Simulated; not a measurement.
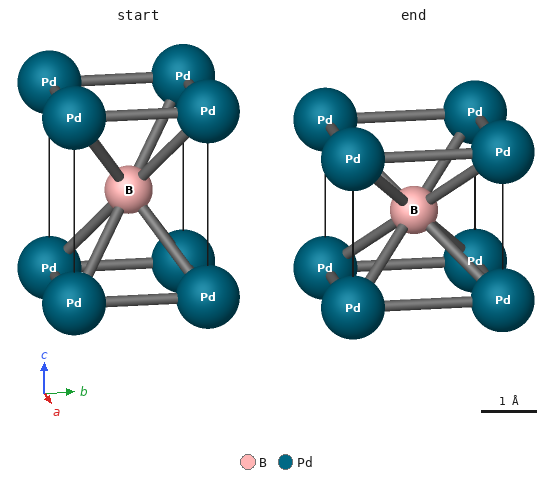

The structure of a crystal of BPd (a generated structure, set up in P4/mmm) (coarse preliminary run) before (left) and after (right) a relaxation, at one scale.

A ball-and-stick model of the cell of the calculation, seen slightly off an axis.

These are results of an electronic-structure code, DFT PBE, scalar-relativistic, plane waves, PAW, not measurements.

Input
```yaml
crystal:
  lattice:
    - [2.47371956, 0.0, 0.0]
    - [0.0, 2.47371956, 0.0]
    - [0.0, 0.0, 3.49836774]
  atoms:
    - { symbol: B, position: [0.5, 0.5, 0.5] }
    - { symbol: Pd, position: [0.0, 0.0, 0.0] }
basis:
  ecutwfc: 420
kpoints:
  mp_grid: { grid: [8, 8, 6] }
hamiltonian:
  xc: pbe
scf:
  occupations: { method: gaussian, width: 0.1 }
  lower_state_search: "off"
output:
  forces: true
  stress: true
  eigenvalues: true
relax:
  adjacent_minimum: "off"
  f_tol: 0.04
  max_steps: 70
  cell: { stress_tol: 0.4 }
```

Command:
```bash
dft run input.yaml --threads 1 --pin off --max-ram 2048MiB --backend cpu --events-out ev --progress --plain --runs-dir out
```

Describe what moved and what it gained.

The energy falls by 0.640 eV per cell of the calculation in 7 accepted moves (9 points after the start). All forces vanish by symmetry, so only the cell relaxes. Pressure: 10.27 GPa at the start and −0.11 GPa at the end. The SCF was repeated twice at an unchanged geometry on a basis and grid sized afresh for the cell, which shifted the energy by 8.7 meV per cell of the calculation at most. The atoms keep their places relative to the cell (all moves are under 0.005 Å). The drawn cell changes at constant volume: a = b 2.474 → 2.767 Å (+11.8 %), c 3.498 → 2.797 Å (−20.1 %). Among the contacts that change: Pd2–Pd2 2.474 → 2.767 Å, B1–Pd2 2.474 → 2.405 Å. The space group, which depends on the tolerance, stays P4/mmm (No. 123). The run took 12 s on 1 thread of Arm Neoverse V2, on a shared host, peak memory 0.28 GiB.
